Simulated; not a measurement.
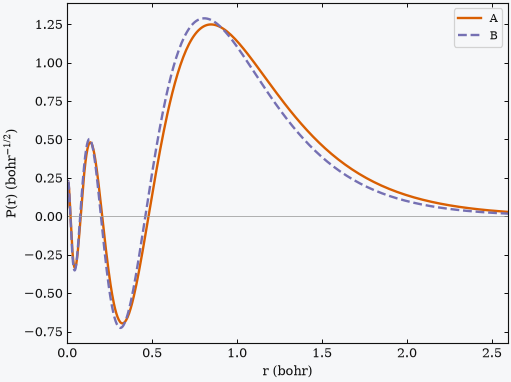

Two nuclei with the same 78 electrons, [Xe] 4f14 5d10, were computed: Au⁺; Tl³⁺. Method: scalar-relativistic Kohn-Sham, LDA (Slater exchange, Perdew-Wang correlation), spin-unpolarised, spherical densities, finite nucleus; computed with the in-house radial solver.

The plot shows P(r) = r R(r) of the 5s orbital in both runs (large components where relativistic).

### Assign A and B.

A is Au⁺ (⟨r⟩ = 0.926 bohr, eigenvalue −117.3 eV); B is Tl³⁺ (⟨r⟩ = 0.876 bohr, eigenvalue −160.7 eV). The larger nuclear charge pulls the orbital in.

Run times: of two timed runs behind this, the shorter took 8.1 s of wall time and the longer 11 s, on one thread (processor not recorded).
